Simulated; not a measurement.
# A bimetallic surface: Pd on Al(111), half in the top layer, both faces, part 3 of 5

How do strain and neighbours shift the levels in Pd on Al(111), half in the top layer, both faces? Spin–orbit coupling is left out of the bands throughout.

DFT, PBE, plane-wave PAW, default files, scalar-relativistic.

So far, work function, upper face (eV): step 2 (the clean face) 4.09; step 3 (relaxing the atoms) 4.21.

## 4. Layer-resolved bands, DOS and potential (continued)

Peaks of A(k,E) at the labelled points: for each region the eleven nearest the zero at most, each over 6 % of that point's highest, less those above the energy where the solved bands run out; weight and spread sum the levels within three half widths or 0.3 eV, so near peaks share levels. Peaks of the spectral function, the first 40 of 99 rows:

| point | weight on | E (eV) | A (1/eV) | weight near the peak | rms spread of levels (eV) |
| --- | --- | --- | --- | --- | --- |
| K | total | -1.8 | 3.359 | 1.245 | 0.103 |
| K | total | -1.6 | 5.191 | 1.245 | 0.103 |
| K | total | -1.14 | 5.216 | 1.465 | 0.101 |
| K | total | -0.94 | 4.877 | 1.465 | 0.101 |
| K | total | -0.38 | 1.952 | 0.287 | 0 |
| K | total | 0.4 | 4.486 | 0.696 | 0 |
| K | total | 0.72 | 4.865 | 0.724 | 0 |
| K | total | 1.04 | 5.206 | 0.785 | 0 |
| K | total | 1.66 | 4.939 | 0.899 | 0.047 |
| K | total | 2.12 | 5.483 | 1.666 | 0.137 |
| K | total | 2.4 | 5.659 | 1.745 | 0.145 |
| K | top | -1.8 | 1.089 | 0.389 | 0.104 |
| K | top | -1.6 | 1.584 | 0.389 | 0.104 |
| K | top | -1.14 | 1.789 | 0.512 | 0.101 |
| K | top | -0.94 | 1.732 | 0.512 | 0.101 |
| K | top | -0.38 | 0.811 | 0.12 | 0 |
| K | top | 0.4 | 1.863 | 0.289 | 0 |
| K | top | 0.72 | 2.107 | 0.315 | 0 |
| K | top | 1.04 | 1.956 | 0.294 | 0 |
| K | top | 1.66 | 1.71 | 0.32 | 0.049 |
| K | top | 2.12 | 1.868 | 0.541 | 0.137 |
| K | top | 2.4 | 1.765 | 0.572 | 0.147 |
| K | middle | -1.8 | 1.162 | 0.457 | 0.102 |
| K | middle | -1.6 | 1.972 | 0.457 | 0.102 |
| K | middle | -1.14 | 1.597 | 0.431 | 0.101 |
| K | middle | -0.94 | 1.378 | 0.431 | 0.101 |
| K | middle | -0.38 | 0.324 | 0.045 | 0 |
| K | middle | 0.4 | 0.754 | 0.116 | 0 |
| K | middle | 0.72 | 0.649 | 0.092 | 0 |
| K | middle | 1.04 | 1.294 | 0.197 | 0 |
| K | middle | 1.66 | 1.495 | 0.256 | 0.038 |
| K | middle | 2.12 | 1.723 | 0.575 | 0.137 |
| K | middle | 2.4 | 2.1 | 0.593 | 0.142 |
| Γ | total | -3.22 | 2.464 | 0.926 | 0.122 |
| Γ | total | -2.96 | 3.862 | 0.926 | 0.122 |
| Γ | total | -2.34 | 11 | 3.035 | 0.068 |
| Γ | total | -2.2 | 10.3 | 3.035 | 0.068 |
| Γ | total | -1.68 | 1.872 | 0.423 | 0.039 |
| Γ | total | -1.62 | 1.933 | 0.423 | 0.039 |
| Γ | total | 0.02 | 6.376 | 1.017 | 0.004 |

The DOS has structure finer than the step of the table below, so its rows give means over 1 eV, whole bins alone (the curve runs from -12.9 to 3.27 eV). Peaks (eV: height): total -3.5: 23.9; Al 3p -1.1: 5.64, 0.2: 5.71, 1.1: 5.48, 2.3: 5.73; Pd 4d -3.5: 18.0; Al 3s -5.1: 2.53, 0.2: 2.37, 2.2: 2.48, 2.8: 2.42.

* holds the states left over by the projection beside any projected weight of its own. DOS against E, zero at the Fermi level; means over each step; values in states/eV/cell:

| E (eV) | total | Al 3p | Pd 4d | Al 3s | Pd 5p* | Pd 5s |
| --- | --- | --- | --- | --- | --- | --- |
| -12 | 0 | 0 | 0 | 2.0e-5 | 0 | 0 |
| -11 | 0.723 | 0.232 | 0.00126 | 0.487 | 0.00152 | 0.00153 |
| -10 | 1.85 | 0.957 | 0.00860 | 0.866 | 0.00665 | 0.0100 |
| -9 | 2.56 | 1.52 | 0.0330 | 0.986 | 0.0126 | 0.0158 |
| -8 | 3.68 | 2.22 | 0.102 | 1.31 | 0.0236 | 0.0289 |
| -7 | 4.67 | 2.75 | 0.307 | 1.54 | 0.0372 | 0.0319 |
| -6 | 5.59 | 2.97 | 0.825 | 1.70 | 0.0533 | 0.0320 |
| -5 | 9.13 | 3.52 | 3.42 | 2.05 | 0.102 | 0.0396 |
| -4 | 16.5 | 4.16 | 11.0 | 1.18 | 0.158 | 0.0293 |
| -3 | 19.2 | 4.30 | 13.3 | 1.43 | 0.220 | 0.0190 |
| -2 | 12.4 | 4.43 | 6.18 | 1.56 | 0.248 | 0.0113 |
| -1 | 8.48 | 4.98 | 1.84 | 1.34 | 0.311 | 0.00792 |
| 0 | 7.86 | 4.72 | 0.968 | 1.71 | 0.459 | 0.00539 |
| 1 | 8.52 | 5.10 | 0.579 | 2.07 | 0.770 | 0.00463 |
| 2 | 8.53 | 4.78 | 0.385 | 2.17 | 1.18 | 0.00333 |

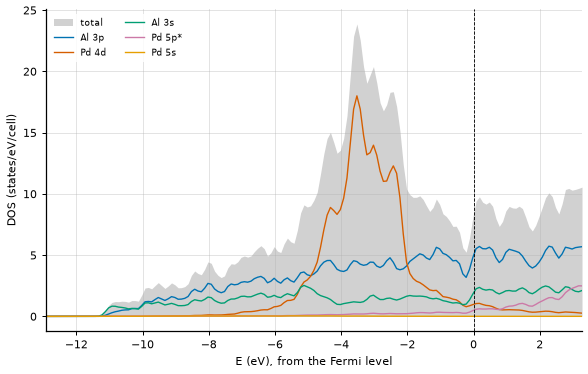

DOS, plotted against E.

Sums over each group's atoms; a table of it gives point samples, which can step over narrow peaks. The DOS of the group by E, zero at the Fermi level; 7 of 12 lines; values in states/eV:

| E (eV) | layer 1: Pd 4d | other layers: Pd 4d | other layers: Al 3p | layer 2: Al 3p | layer 3: Al 3p | other layers: Al 3s | layer 1: Al 3p |
| --- | --- | --- | --- | --- | --- | --- | --- |
| -12 | 0 | 0 | 0 | 0 | 0 | 0 | 0 |
| -10 | 0.00378 | 0.00378 | 0.255 | 0.212 | 0.419 | 0.311 | 0.0426 |
| -8 | 0.0555 | 0.0555 | 0.939 | 0.803 | 0.593 | 0.574 | 0.136 |
| -6 | 0.383 | 0.383 | 1.10 | 0.868 | 0.716 | 0.659 | 0.230 |
| -4 | 4.63 | 4.63 | 1.51 | 0.968 | 0.746 | 0.361 | 0.538 |
| -2 | 2.36 | 2.36 | 1.56 | 0.877 | 1.11 | 0.600 | 0.679 |
| 0 | 0.483 | 0.483 | 1.81 | 0.870 | 1.17 | 0.676 | 0.944 |
| 2 | 0.190 | 0.190 | 1.86 | 1.04 | 0.858 | 0.849 | 0.816 |

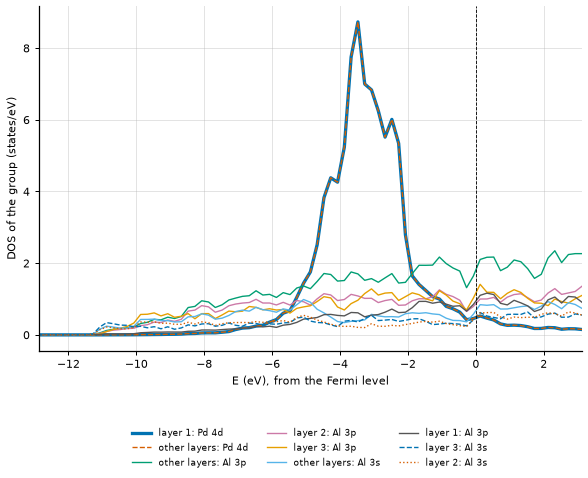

DOS of the group against E.

This run's widths, added to any smearing of the DOS itself: Gaussian 0.6 eV, Lorentzian 0.1 eV plus 0.03 an eV of depth. Intensity against binding energy, zero at the Fermi level; values in % of the maximum within 13 eV:

| binding energy (eV) | 21.2 eV | 100 eV | 150 eV | 1486.7 eV | 8047.8 eV |
| --- | --- | --- | --- | --- | --- |
| 0 | 4.86 | 13.2 | 9.05 | 5.49 | 7.50 |
| 2 | 44.4 | 56.9 | 50.7 | 45.4 | 48.6 |
| 4 | 73.2 | 76.7 | 75.0 | 73.4 | 74.4 |
| 6 | 8.11 | 20.5 | 14.7 | 9.77 | 14.9 |
| 8 | 1.77 | 10.4 | 6.54 | 3.10 | 7.26 |
| 10 | 0.556 | 4.04 | 2.60 | 1.37 | 4.03 |
| 12 | - | 0.417 | 0.305 | 0.215 | 0.423 |

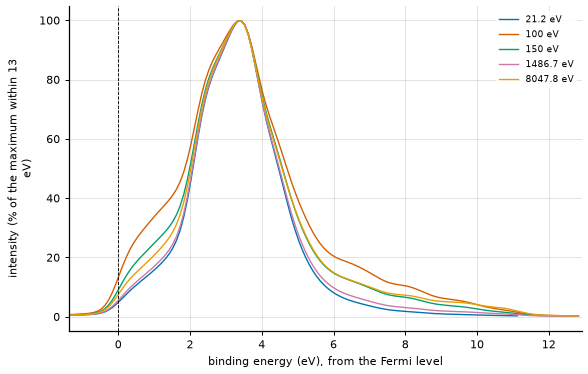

Intensity, plotted against binding energy.

Maxima picked by a test of local sharpness, so broad peaks and shoulders can be missing; peaks within 0.45 eV of a curve's cut are left out. Valence peaks, by row:

| photon energy (eV) | binding energy (eV) | height (% of the maximum within 13 eV) | main shell | its share (%) |
| --- | --- | --- | --- | --- |
| 21.2 | 3.4 | 100 | Pd 4d | 99.2 |
| 100 | 3.4 | 100 | Pd 4d | 82.92 |
| 150 | 3.4 | 100 | Pd 4d | 90.81 |
| 1487 | 3.4 | 100 | Pd 4d | 97.77 |
| 8048 | 3.4 | 100 | Pd 4d | 93.43 |

The planar mean, electrostatic potential oscillates, so the rows of the table below give means over windows of 2.19 Å about each position, cut where the curve ends. Its maxima inside the range that stand out by 2 % of the span (Å: eV): 8.3: -1.93, 10.5: -1.10, 12.8: -1.10, 15.0: -1.93. Its minima: 7.4: -12.3, 9.5: -7.55, 11.7: -7.58, 13.9: -7.55, 15.9: -12.3.

From the Fermi level. Planar mean, electrostatic potential against z; means over each step:

| z (Å) | planar mean, electrostatic potential (eV) |
| --- | --- |
| 1.09 | 4.26 |
| 3.29 | 4.26 |
| 5.48 | 2.68 |
| 7.67 | -7.02 |
| 9.86 | -5.02 |
| 12.05 | -5.05 |
| 14.24 | -5.37 |
| 16.43 | -5.80 |
| 18.62 | 4.01 |
| 20.81 | 4.26 |
| 23.00 | 4.26 |

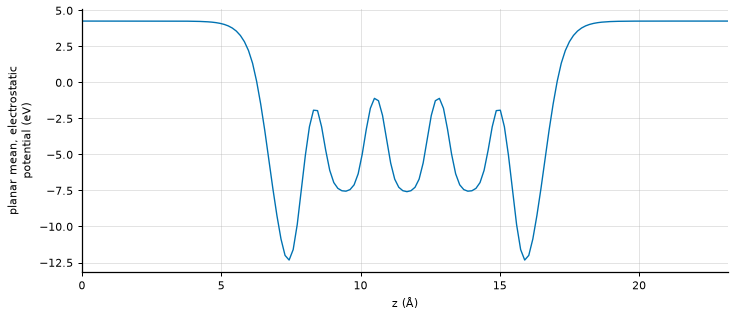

Planar mean, electrostatic potential, plotted against z.

Shapes are the site's partial DOS without matrix elements, which overweights lines from ligand s bands. Table of intensity by emission energy less the core level's binding energy, zero at the Fermi level; read off at these points; values in % of the unpolarised maximum:

| emission energy less the core level's binding energy (eV) | Pd L-beta2 | Al K-beta | Al K-beta, E along x | Al K-beta, E along y | Al K-beta, E along z | Al L2,3 |
| --- | --- | --- | --- | --- | --- | --- |
| -12.0 | 2.79 | 2.58 | 2.68 | 2.59 | 2.47 | 2.00 |
| -11.0 | 3.64 | 7.83 | 8.23 | 7.98 | 7.27 | 23.4 |
| -10.0 | 4.94 | 20.4 | 21.3 | 20.6 | 19.4 | 37.3 |
| -9.0 | 7.09 | 32.2 | 35.1 | 32.5 | 29.0 | 43.0 |
| -8.0 | 10.8 | 45.8 | 47.4 | 42.5 | 47.4 | 60.2 |
| -7.0 | 17.7 | 55.8 | 57.8 | 51.1 | 58.4 | 68.6 |
| -6.0 | 31.2 | 62.0 | 67.3 | 59.2 | 59.6 | 73.0 |
| -5.0 | 56.5 | 72.9 | 76.4 | 74.9 | 67.2 | 98.5 |
| -4.0 | 89.1 | 82.9 | 82.9 | 88.7 | 77.2 | 49.0 |
| -3.2 | 99.8 | 87.9 | 74.4 | 90.1 | 99.1 | 64.2 |
| -3.0 | 98.3 | 88.0 | 75.6 | 88.2 | 100 | 69.9 |
| -2.0 | 71.8 | 90.3 | 78.8 | 98.2 | 93.8 | 72.5 |
| -1.1 | 43.9 | 99.9 | 94.6 | 113 | 91.4 | 64.3 |
| -1.0 | 41.5 | 99.1 | 94.3 | 114 | 88.8 | 61.6 |
| 0.0 | 22.8 | 45.2 | 39.5 | 48.8 | 36.8 | 37.3 |
| 1.0 | 12.7 | 6.11 | 5.58 | 6.69 | 5.50 | 0.509 |

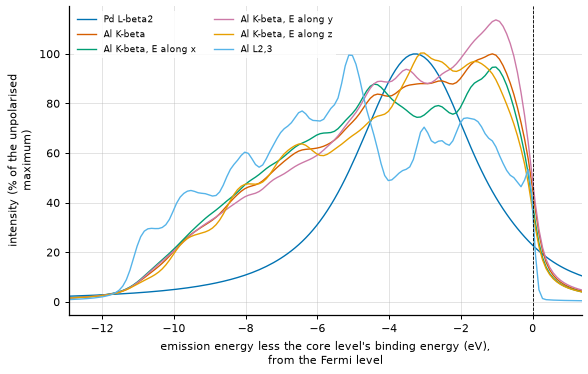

Intensity against emission energy less the core level's binding energy.

Sums over each group's atoms; left-over states aren't shared out by site. Site centres, by row:

| group | element | shell | occupied states | centre of occupied part (eV) | centre up to the window's top (eV) |
| --- | --- | --- | --- | --- | --- |
| layer 1 | Al | 3s | 2.226 | -4.821 | -3.09 |
| layer 1 | Al | 3p | 4.26 | -3.185 | -1.139 |
| layer 1 | Pd | 5s | 0.1147 | -5.712 | -5.331 |
| layer 1 | Pd | 4d | 18.73 | -3.301 | -3.101 |
| layer 2 | Al | 3s | 3.506 | -5.467 | -3.006 |
| layer 2 | Al | 3p | 8.561 | -4.507 | -2.634 |
| layer 3 | Al | 3s | 3.58 | -5.108 | -2.828 |
| layer 3 | Al | 3p | 8.336 | -4.474 | -2.674 |
| other layers | Al | 3s | 5.732 | -5.216 | -3.036 |
| other layers | Al | 3p | 12.82 | -4.068 | -2.07 |
| other layers | Pd | 5s | 0.1147 | -5.712 | -5.331 |
| other layers | Pd | 4d | 18.73 | -3.301 | -3.101 |

Recipe: projected DOS times atomic cross section and asymmetry factor (unpolarised light, 54.7° from the beam), occupied states only, Fermi edge at 300 K, a Lorentzian width of 0.1 eV growing by 0.03 eV per eV of binding energy, and a resolution of 0.6 eV. Each atom is damped by exp[−depth/(λ cos θ)], θ = 75° from the normal, λ from the universal curve. Curves are cut 10 eV under the photon energy, above any shell that the free atom's threshold puts out of reach, or at the lower edge of the window: 11.2 eV at 21.2 eV, 12.9 eV at 100 eV, 12.9 eV at 150 eV, 12.9 eV at 1486.7 eV and 12.9 eV at 8047.8 eV. A star in tables and legends marks shells that hold the states left over by the projection (1.4 % of the filled ones), a stand-in for orbitals that the files don't project on. Matrix elements of the solid and inelastic losses aren't modelled, nor non-dipole terms, which matter above 3 keV.

How the area divides among the shells (%):

| shell | 21.2 eV | 100 eV | 150 eV | 1486.7 eV | 8047.8 eV |
| --- | --- | --- | --- | --- | --- |
| Al 3s | 1.3 | 15.6 | 10.5 | 6.3 | 20.1 |
| Al 3p | 1.3 | 24.4 | 14.5 | 1.6 | 1.1 |
| Pd 4d | 97.3 | 59.8 | 74.8 | 91.9 | 77.8 |

Regions along c: top from 13.4 to 20.2 Å, middle from 10.0 to 13.4 Å.

States with weight above 0.08 nearest the zero at K of the zone, within the window kept, -7.8 to 3.3 eV (levels that the program groups as degenerate share a row):

| E (eV) | weight, total | weight, top | weight, middle |
| --- | --- | --- | --- |
| -1.81 | 0.48 | 0.16 | 0.16 |
| -1.60 | 0.77 | 0.23 | 0.29 |
| -1.14 | 0.76 | 0.26 | 0.23 |
| -0.94 | 0.71 | 0.25 | 0.20 |
| -0.38 | 0.29 | 0.12 | 0.04 |
| 0.39 | 0.70 | 0.29 | 0.12 |
| 0.72 | 0.72 | 0.32 | 0.09 |
| 1.04 | 0.79 | 0.29 | 0.20 |
| 1.53 | 0.15 | 0.06 | 0.03 |
| 1.65 | 0.75 | 0.26 | 0.23 |

States with weight above 0.08 nearest the zero at Γ of the zone, within the window kept, -7.8 to 3.3 eV (levels that the program groups as degenerate share a row):

| E (eV) | weight, total | weight, top | weight, middle |
| --- | --- | --- | --- |
| -2.33 | 0.54 | 0.27 | 0.00 |
| -2.20 | 0.52 | 0.26 | 0.00 |
| -2.20 | 0.52 | 0.26 | 0.00 |
| -2.19 | 0.37 | 0.18 | 0.00 |
| -1.68 | 0.20 | 0.10 | 0.00 |
| -1.60 | 0.22 | 0.11 | 0.00 |
| 0.03 | 0.87 | 0.30 | 0.26 |
| 0.04 | 0.15 | 0.07 | 0.00 |
| 0.59 | 0.15 | 0.07 | 0.00 |
| 2.30 | 0.15 | 0.08 | 0.00 |

States with weight above 0.08 nearest the zero at M of the zone, within the window kept, -7.8 to 3.3 eV (levels that the program groups as degenerate share a row):

| E (eV) | weight, total | weight, top | weight, middle |
| --- | --- | --- | --- |
| -1.54 | 0.50 | 0.18 | 0.13 |
| -1.40 | 0.50 | 0.22 | 0.07 |
| -1.28 | 0.50 | 0.18 | 0.14 |
| -1.19 | 0.50 | 0.22 | 0.06 |
| -0.16 | 0.50 | 0.19 | 0.11 |
| 0.15 | 0.50 | 0.19 | 0.11 |
| 0.44 | 0.50 | 0.21 | 0.09 |
| 0.97 | 0.50 | 0.18 | 0.14 |
| 1.25 | 0.50 | 0.22 | 0.05 |
| 1.65 | 0.50 | 0.19 | 0.11 |

The largest force component on a free atom is 0.081 eV/Å, so the geometry isn't quite at rest for these settings. The work function differs by 0.05 eV from that of the relaxation's coarser mesh, a measure of the mesh error. At the Fermi level the DOS is 8.41 states/eV a cell, and on the broadened curves Al 3p holds 59 % of the total there.

Measured cost: 91 s on 4 threads of Arm Neoverse V1, shared host (SCF, states at listed k-points and DOS, PBE, Al4Pd, 20 atoms, k-mesh 12×12×1, cutoff 420 eV).

(Part 3 of 5 ends here.)

[Hosts, paths, dates, database ids (printed as entryN), source tags and the programs' standing remarks are cut or masked in the printed files.]

[Maps of the electrostatic potential energy from the program leave out the sawtooth potential of an applied field or a dipole correction, so their vacuum need not be flat; work functions include it.]
